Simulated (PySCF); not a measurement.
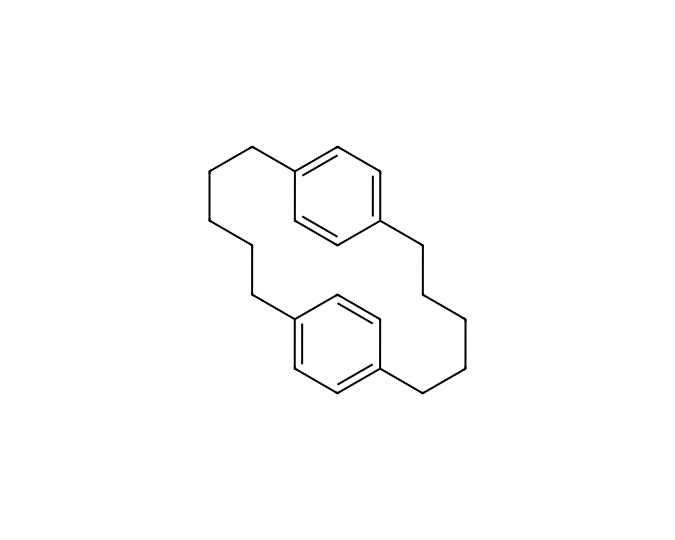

Computed geometry: GFN2-xTB optimisation. No frequency run is at hand to confirm it as a minimum. Properties computed with BHandHLYP/def2-SVP in dimethylsulfoxide (IEF-PCM) (PySCF 2.14.0). Excitations: vertical, linear response.

Q: What is the brightest of the 8 lowest singlets?

A: 7.11 eV.

Q: What is the dipole moment?

A: 0.33 D.

Q: Estimate the HOMO–LUMO gap.

A: 8.36 eV.

Q: What is the HOMO energy (Kohn–Sham orbital)?

A: −7.33 eV.

Timing: the PySCF run behind this (50 atoms in its input) took 2.3 min (wall time) on 2 threads of Intel Xeon at 2.5 GHz, with a peak memory of 1.8 GiB. The host was shared with other jobs, which can slow a run.
